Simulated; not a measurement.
```sh
dft run in.yaml --threads 2 --pin off --events-out ev --progress --plain --max-ram 4352MiB
```

```yaml
crystal:
  periodic: [false, false, false]
  atoms:
    - {symbol: N, position_ang: [-1.078539, 0.536870, -0.638977]}
    - {symbol: B, position_ang: [-0.074966, 0.471344, 0.326603]}
    - {symbol: Mg, position_ang: [1.504360, -1.169932, 0.531291]}
    - {symbol: H, position_ang: [-1.217669, -0.145754, -1.363882]}
    - {symbol: H, position_ang: [-1.751242, 1.288051, -0.681553]}
    - {symbol: H, position_ang: [-0.094783, 1.400379, 1.100469]}
    - {symbol: H, position_ang: [2.712830, -2.380967, 0.726059]}
basis:
  gaussian: {orbitals: def2-TZVPP}
hamiltonian: {xc: pbe, dispersion: d4}
```

Describe the molecule in this file.

Formula BH4MgN. SMILES: `N[BH][MgH]`. Among its groups: B–H bond. The point group is Cs. All atoms lie on one plane. Coordination: 1 N trigonal planar; 1 B trigonal planar; 1 Mg linear.

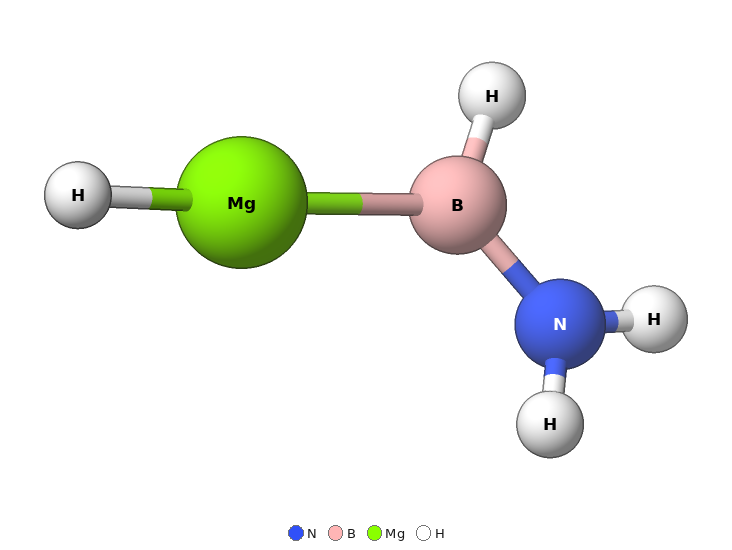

The PBE-D4/def2-TZVPP run behind this (7 atoms in its input) took 1.2 s of wall time on 2 threads of Arm Neoverse V2. The host was shared, and the program was a development build.
